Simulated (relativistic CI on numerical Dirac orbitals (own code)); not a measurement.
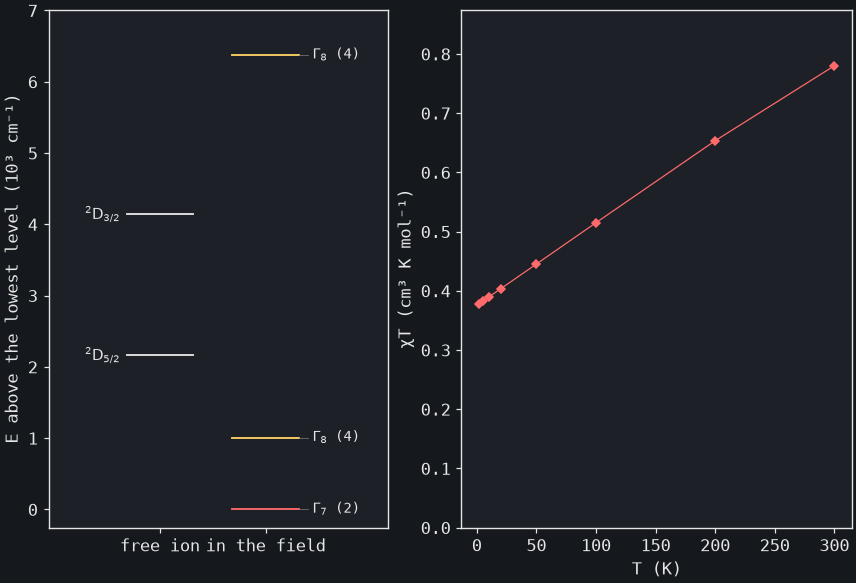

Crystal-field levels of Cu²⁺ (3d⁹) in a cubic field. Labels give the double-group representation and, in brackets, the degeneracy; the lowest 3 of 3 levels are drawn. Method of calculation: relativistic CI on Dirac orbitals, KLI exchange-only orbitals, Breit term, model QED, valence Slater integrals scaled by 0.75 (in-house radial CI code). One open-shell configuration in a parametric field without covalency; powder susceptibility by Van Vleck's formula.

**Is the site octahedral or tetrahedral, and how large is 10Dq?**

Tetrahedral, |10Dq| = 5,400 cm⁻¹. The free ion's lowest level is ²D₅/₂. The ground level is Γ₇, a Kramers doublet, with total spin S = 0.50 (from expectation values); its principal g values, for an effective spin of 1/2, are 2.00, 2.00 and 2.00. The next level lies at 1,010 cm⁻¹ (Γ₈). The field lowers the ground state by 2,160 cm⁻¹ against the free ion. χT is 0.378 cm³ K mol⁻¹ at 2 K, 0.445 at 50 K and 0.780 at 300 K, an effective moment of 2.50 μB at room temperature.

Note: the configuration is the one typed, which at low charge need not be the free ion's ground configuration.
